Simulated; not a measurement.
# Calculations on SiH3SBrF2

### Relaxation

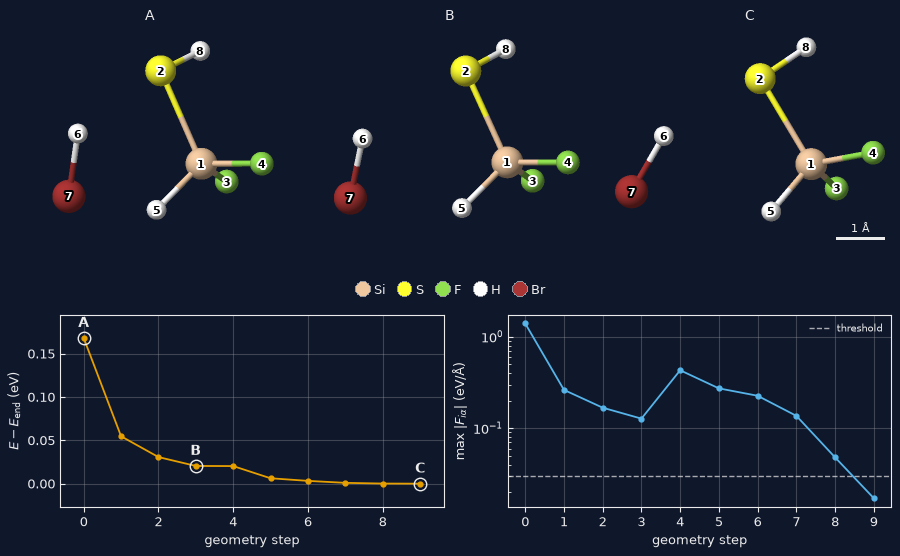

Frames of a relaxation of SiH₃SBrF₂, marked on the history of the run. A ball-and-stick model, seen at a tilt.

The run was meant to prepare an end point of a later path (reaction) calculation, from a guessed geometry; whether the relaxed structure still is that end point isn't judged here.

Level of theory: RHF/def2-SVP. (no spin polarisation; force threshold 0.03 eV/Å; at most 50 steps)

> What happens along the run?

After 9 geometry steps the energy has fallen by 0.168 eV. The largest force component goes from 1.4 to 0.017 eV/Å. The largest move after the best rigid fit is that of Br7, 0.85 Å. By element the largest moves are Br 0.85 Å, H 0.60 Å, F 0.34 Å, Si 0.24 Å, S 0.17 Å. Near-neighbour distances that change, for instance: H6–Br7 1.466 → 1.409 Å, Si1–S2 2.150 → 2.122 Å. Bond angles that change, for instance: Si1–S2–H8 93.8° → 96.0°, S2–Si1–F3 108.3° → 110.3°. Among other motions, groups turn about Si1–S2 by about 25°. From step 0 to 3: Br7 moves most (0.45 Å), energy −0.148 eV. From step 3 to 9: Br7 moves most (0.42 Å), energy −0.020 eV.

Limits of the set-up: the start holds two separate molecules, 2.7 Å apart at their closest, whose relative position is a soft coordinate and is computed without a dispersion correction; Hartree-Fock leaves out electron correlation.

### Relaxation

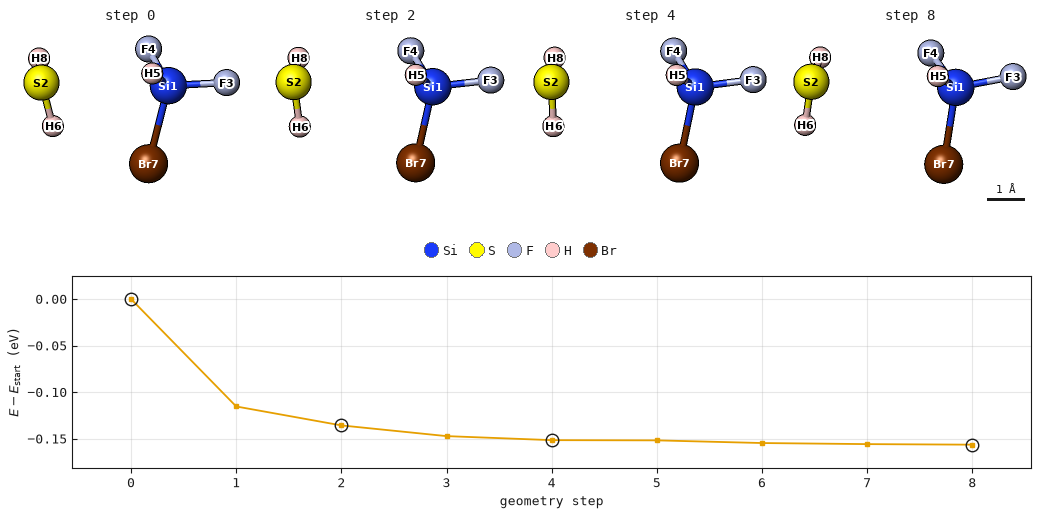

Frames of a relaxation of SiH3SBrF2, marked on the history of the run. A ball-and-stick model, seen face on.

The run was meant to prepare an end point of a later path (reaction) calculation, from a guessed geometry; whether the relaxed structure still is that end point isn't judged here.

Level of theory: RHF/def2-SVP.

Input
```yaml
crystal:
  periodic: [false, false, false]
  atoms:
    - { symbol: Si, position_ang: [-0.588147, -0.827567, -0.773936] }
    - { symbol: S, position_ang: [0.218293, 1.669452, 1.494232] }
    - { symbol: F, position_ang: [-1.055049, -2.004547, -1.735307] }
    - { symbol: F, position_ang: [-0.059028, -1.529218, 0.54906] }
    - { symbol: H, position_ang: [-1.694937, 0.072826, -0.545668] }
    - { symbol: H, position_ang: [1.191591, 1.676842, 0.562337] }
    - { symbol: Br, position_ang: [1.166155, 0.175914, -1.821731] }
    - { symbol: H, position_ang: [0.821022, 0.766299, 2.271112] }
basis:
  gaussian: { orbitals: def2-SVP }
hamiltonian:
  xc: hf
relax:
  f_tol: 0.03
  max_steps: 50
output:
  orbitals: {}
```

Run as
```bash
dft run input.yaml --threads 2 --pin off --max-ram 3072MiB --backend cpu --events-out ev --progress --plain --runs-dir out
```

> Describe the path.

The energy falls by 0.156 eV in 8 geometry steps. The largest force component goes from 0.82 to 0.012 eV/Å. H6 moves most after the best rigid fit: 0.76 Å. By element the largest moves are H 0.76 Å, Br 0.42 Å, S 0.28 Å, F 0.24 Å, Si 0.21 Å. Among the contacts that change: Si1–Br7 2.276 → 2.195 Å, S2–H6 1.348 → 1.334 Å, Si1–H5 1.445 → 1.450 Å. Among the angles between lasting bonds that change: F4–Si1–H5 113.5° → 111.1°, F3–Si1–Br7 105.9° → 108.2°. The run took 11 s on 2 threads of Intel(R) Xeon(R) 6975P-C (Granite Rapids), with other jobs on the host, peak memory 0.27 GiB. From step 0 to 2: H6 moves most (0.36 Å), energy −0.136 eV. From step 2 to 4: H6 moves most (0.18 Å), energy −0.016 eV. From step 4 to 8: H6 moves most (0.23 Å), energy −0.005 eV.

| step | E − E(0), eV | largest force component, eV/Å |
| --- | --- | --- |
| 0 | 0.0000 | 0.8153 |
| 1 | -0.1153 | 0.3027 |
| 2 | -0.1357 | 0.4941 |
| 3 | -0.1472 | 0.1225 |
| 4 | -0.1515 | 0.0756 |
| 5 | -0.1517 | 0.3005 |
| 6 | -0.1546 | 0.1595 |
| 7 | -0.1558 | 0.1189 |
| 8 | -0.1564 | 0.0121 |

Limits of the set-up: the start holds two separate molecules, 2.8 Å apart at their closest, whose relative position is a soft coordinate and is computed without a dispersion correction; Hartree-Fock leaves out electron correlation.

### Path

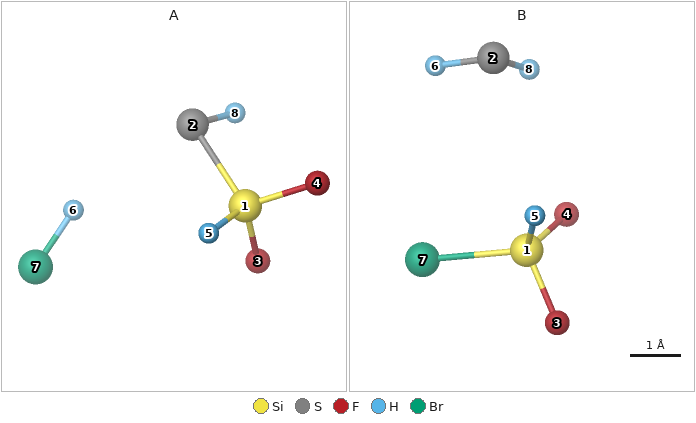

The two relaxed end points of a path for SiH₃SBrF₂, made up at the start of SiH$_{2}$SF$_{2}$ and HBr. Style: ball-and-stick. Shown at a tilt.

All numbers below come from an electronic-structure code, RHF/def2-SVP.

Set-up: 5 movable images; climbing image; force threshold 0.03 eV/Å; iteration limit 60.

Start:
```xyz
8

Si   -0.9262   -0.7487    0.2186
S     0.1486    0.6855    1.3543
F     0.0826   -1.7352   -0.5222
F    -1.7949   -1.6837    1.1746
H    -1.7872   -0.0742   -0.7429
H     1.7324    1.7651   -1.0772
Br    1.6862    1.9912   -2.4677
H     0.8583   -0.2001    2.0627
```

End:
```xyz
8

Si   -0.7337   -0.9180   -0.8836
S     0.5065    1.8117    1.6803
F    -1.4107   -2.1472   -1.6333
F    -0.0238   -1.5199    0.4069
H    -1.7533    0.0459   -0.5173
H     1.5957    2.1065    0.9680
Br    0.7971   -0.0686   -2.2069
H     1.0221    0.6897    2.1859
```

What barrier does the band find between them, and by what path?

Answer. The energy climbs by 1.72 eV to image 2 and then falls by 2.12 eV, so the end point sits at −0.40 eV. Breaking: H6–Br7 (1.41 → 2.04 at the top → 3.93 Å), Si1–S2 (2.12 → 2.28 at the top → 3.94 Å). Forming: S2–H6 (3.10 → 1.42 at the top → 1.33 Å), Si1–Br7 (4.64 → 2.95 at the top → 2.19 Å). The band is converged. At the top, the vibrational analysis gives one imaginary mode (408i cm⁻¹), as a transition state must have.

Energies of the converged images:

```
image  path (Å)  E (eV)
    0      0.00   0.000
    1      1.16   0.123
    2      2.32   1.722
    3      3.89   0.463
    4      5.46  -0.326
    5      7.03  -0.357
    6      8.60  -0.400
```

The geometry at the top of the path:

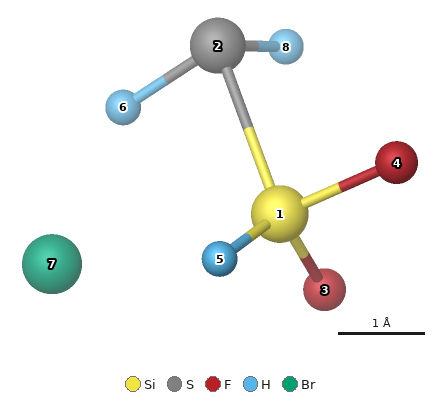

Limits of the set-up: the start holds two separate molecules, 3.1 Å apart at their closest, whose relative position is a soft coordinate and is computed without a dispersion correction; Hartree-Fock leaves out electron correlation.

The run took 2.5 min on 2 threads of Intel(R) Xeon(R) 6975P-C (Granite Rapids) (shared host), peak memory 0.29 GiB.
